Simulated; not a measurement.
**Molecular dynamics, with input and output: GeBNH5ClO (part 2 of 2)**

Continued. System: GeBNH5ClO. Method: RKS r2SCAN-d4/6-31G*. The geometry comes from this level: PBE0-D4/def2-TZVP.

Geometry of the input (Å):
```
O  -1.5115  -1.9819  0.6077
B  -0.4522  -1.1387  0.4706
Cl 1.0694  -1.6890  1.2160
N  -0.4533  0.0992  -0.1921
Ge 0.9985  1.2398  -0.3724
H  -2.3197  -1.6658  0.1985
H  -1.3088  0.4206  -0.6181
H  0.4555  2.4366  -1.1713
H  1.4843  1.6894  1.0105
H  2.1209  0.5386  -1.1465
```

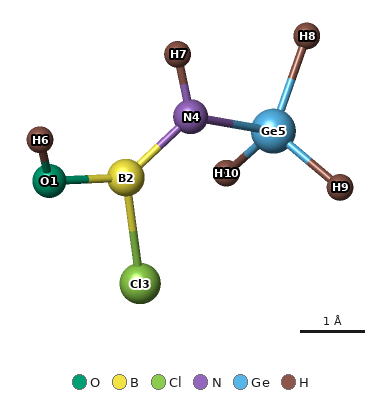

*The geometry at step 28 of the log (ball-and-stick view, seen at a tilt; atoms are numbered from 1 in the order of the input).*

## Trajectory as extended XYZ, continued
```
10
Properties=species:S:1:pos:R:3:forces:R:3 step=5 time_fs=5.0 energy=-73327.35167 temperature=504.9
O    -1.4702   -2.0274    0.6053   -0.9254   0.0631  -0.0979
B    -0.4632   -1.1314    0.4597    0.2555  -1.0146   0.6025
Cl    1.0475   -1.6825    1.2105    0.5940  -0.0269   0.1548
N    -0.4984    0.0974   -0.1589    0.4626   2.3010  -0.9487
Ge    1.0066    1.2454   -0.3739    0.2549  -0.5436   1.3807
H    -2.3093   -1.6066    0.3517    0.0274  -0.2774  -0.0391
H    -1.2820    0.4498   -0.7058   -0.0926  -0.3462   0.2767
H     0.6418    2.4013   -1.2593   -0.5232   0.5491  -0.2857
H     1.6295    1.7704    1.0108   -0.5801  -0.3820  -0.8374
H     2.0285    0.4443   -1.1307    0.5268  -0.3225  -0.2060
10
Properties=species:S:1:pos:R:3:forces:R:3 step=8 time_fs=8.0 energy=-73327.28096 temperature=438.9
O    -1.4533   -2.0542    0.6022    0.4080  -0.5042   0.1566
B    -0.4676   -1.1362    0.4587    0.4163  -0.5730   0.3704
Cl    1.0361   -1.6787    1.2077    0.8773  -0.0138   0.2238
N    -0.5229    0.1133   -0.1462    1.3987   1.5942  -0.0613
Ge    1.0118    1.2479   -0.3728    0.2337  -0.6977  -0.5466
H    -2.2675   -1.6071    0.4577   -1.6668   0.3995  -0.3963
H    -1.2658    0.4298   -0.7275   -0.9254   0.0234  -0.3384
H     0.6984    2.4395   -1.3430   -0.3178  -0.3336   0.3913
H     1.6592    1.7810    0.9261   -0.3353  -0.1383  -0.0412
H     2.0293    0.3546   -1.1441   -0.0886   0.2436   0.2417
10
Properties=species:S:1:pos:R:3:forces:R:3 step=10 time_fs=10.0 energy=-73327.20343 temperature=364.4
O    -1.4412   -2.0733    0.6006   -2.2331   0.8114  -0.1760
B    -0.4688   -1.1422    0.4598    0.2815   0.1089   0.0321
Cl    1.0297   -1.6762    1.2062    1.0742  -0.0395   0.2875
N    -0.5349    0.1297   -0.1383    0.6501   1.2483  -0.3119
Ge    1.0155    1.2492   -0.3723   -0.1106  -1.0210  -1.9050
H    -2.3123   -1.5913    0.5093    0.9182  -0.9395  -0.0779
H    -1.2937    0.4152   -0.7537   -0.0670  -0.2144   0.2554
H     0.7197    2.4544   -1.3842   -0.2282  -0.6738   0.6649
H     1.6616    1.7801    0.8631    0.0480   0.1911   0.8204
H     2.0294    0.3029   -1.1441   -0.3330   0.5286   0.4105
10
Properties=species:S:1:pos:R:3:forces:R:3 step=12 time_fs=12.0 energy=-73327.10768 temperature=276.9
O    -1.4341   -2.0908    0.5987   -2.7356   1.1525  -0.1409
B    -0.4690   -1.1478    0.4610    0.0601   0.7233  -0.2591
Cl    1.0244   -1.6737    1.2049    1.2404  -0.0650   0.3426
N    -0.5450    0.1495   -0.1313    0.0433   0.5771  -0.4001
Ge    1.0190    1.2499   -0.3727   -0.4450  -1.2527  -2.4246
H    -2.3276   -1.6084    0.5568    1.4971  -1.1738  -0.1564
H    -1.3248    0.3931   -0.7706    0.6099  -0.2523   0.6968
H     0.7322    2.4444   -1.4006   -0.2050  -0.6709   0.6678
H     1.6654    1.7862    0.8304    0.2613   0.3763   1.2727
H     2.0173    0.2709   -1.1289   -0.3265   0.5856   0.4014
10
Properties=species:S:1:pos:R:3:forces:R:3 step=15 time_fs=15.0 energy=-73327.17417 temperature=336.4
O    -1.4336   -2.1125    0.5952    0.9767  -0.1409  -0.1687
B    -0.4692   -1.1511    0.4610   -0.3165   1.1727  -0.4400
Cl    1.0191   -1.6702    1.2037    1.3652  -0.0743   0.3723
N    -0.5595    0.1812   -0.1221    0.7319  -0.9198   0.6865
Ge    1.0240    1.2497   -0.3756   -0.4614  -1.0429  -0.8585
H    -2.2743   -1.7020    0.6154   -1.8776   0.5708  -0.2441
H    -1.3341    0.3465   -0.7526   -0.0765   0.2590  -0.0268
H     0.7354    2.3862   -1.3816   -0.2888  -0.0407   0.1514
H     1.6856    1.8189    0.8647   -0.1734   0.0121   0.4344
H     1.9795    0.2618   -1.0798    0.1202   0.2038   0.0935
10
Properties=species:S:1:pos:R:3:forces:R:3 step=18 time_fs=18.0 energy=-73327.09989 temperature=265.7
O    -1.4308   -2.1336    0.5908   -0.5549   0.9240  -0.1623
B    -0.4720   -1.1453    0.4576   -0.7875   1.1655  -0.3308
Cl    1.0170   -1.6668    1.2034    1.3004  -0.0593   0.3208
N    -0.5698    0.2077   -0.1089    0.9771  -1.6726   1.0757
Ge    1.0283    1.2483   -0.3795   -0.5259  -0.7503   1.2337
H    -2.3335   -1.7699    0.6536    0.2385  -0.1269  -0.3396
H    -1.3474    0.3200   -0.7343   -0.3251   0.5008  -0.3369
H     0.7134    2.3264   -1.3512   -0.4085   0.7911  -0.5626
H     1.6913    1.8527    0.9360   -0.6183  -0.4030  -0.5945
H     1.9532    0.2685   -1.0233    0.7042  -0.3692  -0.3036
10
Properties=species:S:1:pos:R:3:forces:R:3 step=20 time_fs=20.0 energy=-73327.03847 temperature=212.6
O    -1.4292   -2.1456    0.5873   -1.8890   1.5632  -0.0697
B    -0.4771   -1.1361    0.4538   -0.9722   0.8385  -0.1269
Cl    1.0174   -1.6646    1.2037    1.1398  -0.0085   0.2384
N    -0.5732    0.2199   -0.0965    0.1200  -1.6308   0.3384
Ge    1.0309    1.2469   -0.3815   -0.5968  -0.5763   1.4405
H    -2.3868   -1.8116    0.6640    1.9385  -0.5278  -0.4816
H    -1.3714    0.3254   -0.7373    0.5151   0.4051   0.3135
H     0.6800    2.3189   -1.3532   -0.3145   0.7243  -0.5265
H     1.6679    1.8582    0.9609   -0.6292  -0.4440  -0.7982
H     1.9656    0.2591   -0.9977    0.6883  -0.3438  -0.3280
10
Properties=species:S:1:pos:R:3:forces:R:3 step=22 time_fs=22.0 energy=-73327.15384 temperature=318.5
O    -1.4318   -2.1540    0.5836   -0.4838   1.3710  -0.2119
B    -0.4856   -1.1241    0.4495   -0.9603   0.2264   0.1673
Cl    1.0191   -1.6625    1.2042    0.9007   0.0886   0.1252
N    -0.5763    0.2276   -0.0831   -0.1308  -1.4224  -0.0471
Ge    1.0332    1.2451   -0.3827   -0.6601  -0.4987   0.6552
H    -2.3727   -1.8715    0.6565    0.8041  -0.0244  -0.3917
H    -1.3775    0.3463   -0.7296    0.7212   0.3301   0.5011
H     0.6350    2.3379   -1.3743   -0.0501   0.1590  -0.0712
H     1.6209    1.8473    0.9563   -0.4290  -0.2878  -0.5735
H     2.0034    0.2375   -0.9840    0.2881   0.0583  -0.1533
10
Properties=species:S:1:pos:R:3:forces:R:3 step=25 time_fs=25.0 energy=-73327.12405 temperature=296.8
O    -1.4350   -2.1610    0.5769    2.6795   0.8703  -0.4077
B    -0.5047   -1.1053    0.4446   -0.6624  -0.7792   0.6191
Cl    1.0233   -1.6590    1.2052    0.4866   0.2497  -0.0561
N    -0.5808    0.2321   -0.0628    0.8922  -0.9941   0.3015
Ge    1.0359    1.2419   -0.3841   -0.9456  -0.8045  -1.0005
H    -2.3380   -1.9516    0.6201   -2.1638   0.7839  -0.2240
H    -1.3462    0.4020   -0.6902   -0.3964   0.3713  -0.2864
H     0.5670    2.3712   -1.4059    0.3219  -0.5744   0.5025
H     1.5243    1.8147    0.9171    0.1361   0.2525   0.4628
H     2.0751    0.2144   -0.9722   -0.3480   0.6246   0.0887
10
Properties=species:S:1:pos:R:3:forces:R:3 step=28 time_fs=28.0 energy=-73327.11335 temperature=288.5
O    -1.4282   -2.1626    0.5681   -1.4603   1.4018  -0.2329
B    -0.5291   -1.0923    0.4445   -0.1566  -1.3097   0.8326
Cl    1.0287   -1.6549    1.2060    0.1331   0.3403  -0.1877
N    -0.5805    0.2307   -0.0413    0.5592  -0.0623  -0.4823
Ge    1.0375    1.2378   -0.3866   -1.1345  -0.9887  -1.2250
H    -2.4204   -1.9788    0.5618    1.8474   0.0412  -0.2972
H    -1.3376    0.4873   -0.6657   -0.1542   0.0186   0.0889
H     0.5246    2.3598   -1.3984    0.3953  -0.5986   0.4677
H     1.4372    1.8023    0.9145    0.4296   0.5388   0.9590
H     2.1207    0.2413   -0.9545   -0.4589   0.6186   0.0770
10
Properties=species:S:1:pos:R:3:forces:R:3 step=30 time_fs=30.0 energy=-73327.18075 temperature=352.7
O    -1.4262   -2.1596    0.5615   -1.5360   1.1257  -0.2455
B    -0.5463   -1.0893    0.4481    0.3370  -1.3623   0.8437
Cl    1.0326   -1.6517    1.2064   -0.0482   0.3739  -0.2394
N    -0.5781    0.2291   -0.0281   -0.0847   0.5637  -1.2028
Ge    1.0378    1.2343   -0.3891   -1.0884  -0.7225   0.0870
H    -2.4141   -1.9905    0.5087    1.6380   0.0743  -0.2009
H    -1.3430    0.5477   -0.6492    0.4138  -0.4048   0.6416
H     0.5148    2.3236   -1.3707    0.2373  -0.2054   0.1010
H     1.3981    1.8182    0.9557    0.3063   0.2780   0.2857
H     2.1298    0.2890   -0.9389   -0.1751   0.2793  -0.0704
10
Properties=species:S:1:pos:R:3:forces:R:3 step=32 time_fs=32.0 energy=-73327.19088 temperature=362.8
O    -1.4276   -2.1539    0.5543    0.9002   0.4480   0.0174
B    -0.5623   -1.0910    0.4547    0.9744  -1.0578   0.7598
Cl    1.0365   -1.6481    1.2065   -0.1908   0.3865  -0.2644
N    -0.5758    0.2289   -0.0180    0.0599   0.5333  -1.1050
Ge    1.0376    1.2305   -0.3915   -1.1005  -0.4398   1.7451
H    -2.3520   -1.9984    0.4470   -1.2265   0.4511  -0.3923
H    -1.3347    0.5938   -0.6099    0.1738  -0.4501   0.4862
H     0.5136    2.2800   -1.3394   -0.0481   0.3930  -0.4317
H     1.3706    1.8446    1.0078    0.1645  -0.0671  -0.5399
H     2.1326    0.3472   -0.9260    0.2931  -0.1971  -0.2752
10
Properties=species:S:1:pos:R:3:forces:R:3 step=35 time_fs=35.0 energy=-73327.13922 temperature=317.5
O    -1.4258   -2.1438    0.5438   -0.8350  -0.0710  -0.0157
B    -0.5792   -1.0997    0.4694    1.9222   0.1284   0.4349
Cl    1.0418   -1.6419    1.2060   -0.3243   0.3287  -0.2435
N    -0.5712    0.2308   -0.0078    1.0000  -0.3847  -0.2265
Ge    1.0361    1.2244   -0.3932   -1.1207  -0.1690   2.7494
H    -2.3486   -1.9785    0.3232   -0.2050   0.1824  -0.2153
H    -1.3218    0.6365   -0.5251   -0.8717   0.0325  -0.3078
H     0.5061    2.2469   -1.3273   -0.2527   0.7684  -0.7580
H     1.3407    1.8775    1.0430    0.1238  -0.3035  -1.0521
H     2.1614    0.4173   -0.9277    0.5633  -0.5122  -0.3655
10
Properties=species:S:1:pos:R:3:forces:R:3 step=38 time_fs=38.0 energy=-73327.18724 temperature=369.6
O    -1.4282   -2.1339    0.5329   -3.3096  -0.1502  -0.7359
B    -0.5810   -1.1077    0.4877    2.3070   1.0145   0.0857
Cl    1.0464   -1.6348    1.2050   -0.3372   0.2269  -0.1597
N    -0.5617    0.2309    0.0002   -0.0717  -0.2967  -0.5713
Ge    1.0333    1.2180   -0.3919   -0.8779   0.1271   1.1942
H    -2.3660   -1.9425    0.1852    1.9288  -0.2736   0.6287
H    -1.3661    0.6737   -0.4547    0.1598  -0.4352   0.1901
H     0.4810    2.2715   -1.3730    0.1143   0.0117  -0.0751
H     1.3224    1.8872    0.9942    0.2561  -0.1022  -0.5288
H     2.2315    0.4488   -0.9578   -0.1696  -0.1223  -0.0280
10
Properties=species:S:1:pos:R:3:forces:R:3 step=40 time_fs=40.0 energy=-73327.24433 temperature=424.0
O    -1.4390   -2.1276    0.5236   -1.2187  -0.2114  -0.1018
B    -0.5721   -1.1089    0.5005    2.0861   0.8867  -0.0374
Cl    1.0491   -1.6298    1.2041   -0.2757   0.1601  -0.0800
N    -0.5549    0.2298    0.0039   -0.6414  -0.2667  -0.6035
Ge    1.0308    1.2138   -0.3901   -0.7387   0.1377  -0.3227
H    -2.2963   -1.9289    0.1172    0.0089   0.0218   0.0008
H    -1.3968    0.6818   -0.4030    0.6983  -0.6026   0.3042
H     0.4673    2.2936   -1.4117    0.3366  -0.4747   0.3748
H     1.3217    1.8877    0.9331    0.4070   0.2522   0.2723
H     2.2751    0.4613   -0.9814   -0.6624   0.0969   0.1933
10
Properties=species:S:1:pos:R:3:forces:R:3 step=42 time_fs=42.0 energy=-73327.19532 temperature=387.8
O    -1.4526   -2.1219    0.5142    1.2659  -0.1636   1.0173
B    -0.5558   -1.1071    0.5133    1.4814   0.4194  -0.1478
Cl    1.0514   -1.6245    1.2031   -0.1477   0.0637   0.0282
N    -0.5496    0.2279    0.0059   -0.1736  -0.6804  -0.1890
Ge    1.0279    1.2096   -0.3884   -0.7079   0.0981  -1.3302
H    -2.2275   -1.9136    0.0468   -2.0034   0.4707  -1.1063
H    -1.4033    0.6683   -0.3406    0.2306  -0.2085  -0.0540
H     0.4659    2.2983   -1.4369    0.3967  -0.6675   0.5695
H     1.3365    1.8977    0.8820    0.5138   0.5514   0.9237
H     2.2942    0.4771   -0.9981   -0.8559   0.1167   0.2886
10
Properties=species:S:1:pos:R:3:forces:R:3 step=45 time_fs=45.0 energy=-73327.29173 temperature=481.1
O    -1.4697   -2.1130    0.5031   -0.8863   1.2649  -0.9680
B    -0.5224   -1.1020    0.5313    0.0974  -0.3135  -0.4555
Cl    1.0547   -1.6166    1.2018    0.1985  -0.1607   0.2554
N    -0.5417    0.2210    0.0085    0.7614  -1.0289   0.2410
Ge    1.0228    1.2035   -0.3872   -0.6688   0.5690  -0.6506
H    -2.2245   -1.8674   -0.1125    1.0843  -0.3413   1.0471
H    -1.4081    0.6403   -0.2552   -0.5766   0.3710  -0.4377
H     0.4907    2.2597   -1.4356    0.1827  -0.3652   0.3332
H     1.3941    1.9499    0.8673    0.2889   0.2260   0.4781
H     2.2644    0.5066   -1.0034   -0.4814  -0.2213   0.1569
10
Properties=species:S:1:pos:R:3:forces:R:3 step=48 time_fs=48.0 energy=-73327.24331 temperature=440.2
O    -1.4898   -2.0978    0.4879    0.2560   1.5898  -0.6998
B    -0.4879   -1.0995    0.5457   -1.2313  -0.9551  -0.7156
Cl    1.0586   -1.6089    1.2010    0.6474  -0.4165   0.5059
N    -0.5304    0.2086    0.0121   -0.4346  -0.0830  -0.0784
Ge    1.0169    1.1980   -0.3866   -0.5464   1.0679   1.2669
H    -2.1589   -1.8423   -0.2024    0.6805  -0.2480   0.9363
H    -1.4442    0.6344   -0.2012    0.7190  -0.1805  -0.1134
H     0.5297    2.1931   -1.4092   -0.2854   0.4654  -0.4115
H     1.4755    2.0197    0.8908   -0.1737  -0.4713  -0.5116
H     2.1963    0.5155   -0.9968    0.3684  -0.7687  -0.1787
10
Properties=species:S:1:pos:R:3:forces:R:3 step=50 time_fs=50.0 energy=-73327.13581 temperature=345.2
O    -1.5030   -2.0829    0.4755    2.5863   0.9222   1.5857
B    -0.4695   -1.1017    0.5524   -1.8067  -1.1319  -0.8091
Cl    1.0620   -1.6044    1.2011    0.9138  -0.5792   0.6562
N    -0.5236    0.1994    0.0144   -0.4807   0.1668  -0.0717
Ge    1.0126    1.1950   -0.3855   -0.2831   1.0641   1.7766
H    -2.0789   -1.8379   -0.2176   -1.3968   0.5113  -1.3102
H    -1.4436    0.6261   -0.1728    0.7432  -0.1941  -0.1248
H     0.5451    2.1654   -1.4064   -0.4645   0.7910  -0.7141
H     1.5244    2.0479    0.8876   -0.3630  -0.6881  -0.7537
H     2.1628    0.4881   -0.9987    0.5515  -0.8621  -0.2350
```

## Key numbers

| quantity | value |
| --- | --- |
| outcome | finished |
| mean temperature over the second half | 372 K |
| trajectory | 50 steps, 50 fs |
| ensemble | nvt_nose_hoover |
| temperature in the input | 700 K |
| time step | 1 fs |
| potential energy (last step) | −73327.1358 eV |
| mean-field energy (last step) | −73327.0781 eV |
| dispersion energy (last step) | −0.0577 eV |
| SCF solution under orbital rotations (last step) | stable |
| largest force (length of the vector) (last step) | 3.171 eV/Å |
| dipole moment (last step) | 3.49 D |
| hardware | 4 threads of Arm Neoverse V2, 23 GiB of memory available, shared host |
| wall time | 99 s (CPU time 6.3 min) |
| peak memory | 0.54 GiB |

## Remarks

So short a trajectory is not equilibrated. The mean temperature stays far from the 700 K of the thermostat over the second half: the run isn't equilibrated.
